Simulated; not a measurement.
# Band structures of WTeS and WTeSe

WTeS and WTeSe in single layers of one structure, both from a PBEsol calculation with spin–orbit coupling by the program. They differ in one element alone, S and Se, which stand in one column of the periodic table. Each panel has its zero at its own valence-band top.

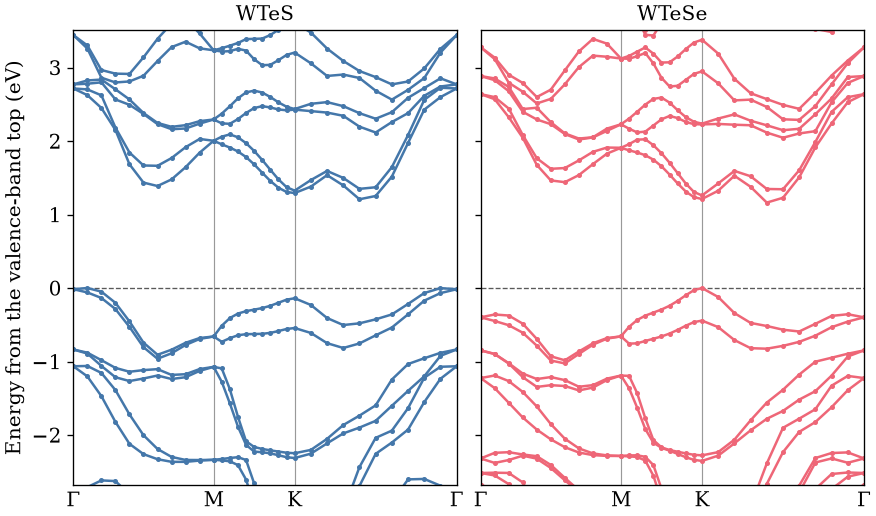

| compound | a (Å) | gap on the path (eV) | kind | valence top | conduction bottom |
| --- | --- | --- | --- | --- | --- |
| WTeS | 3.32 | 1.21 | indirect | between Γ and M (about 10 % of the way from Γ) | between K and Γ (about 40 % of the way from K) |
| WTeSe | 3.38 | 1.16 | indirect | K | between K and Γ (about 40 % of the way from K) |

From WTeS to WTeSe the gap falls, from 1.21 to 1.16 eV. Both gaps are indirect on this path. Spin–orbit coupling is included.

Run times and hardware (SCF and bands, PBEsol, spin-orbit, 3 atoms, k-mesh 9×9×1, cutoff 420 eV), on shared hosts:

| formula | hardware | wall time |
| --- | --- | --- |
| TeWS | 4 threads of Arm Neoverse V2 | 25 s |
| TeWSe | 4 threads of Arm Neoverse V1 | 43 s |
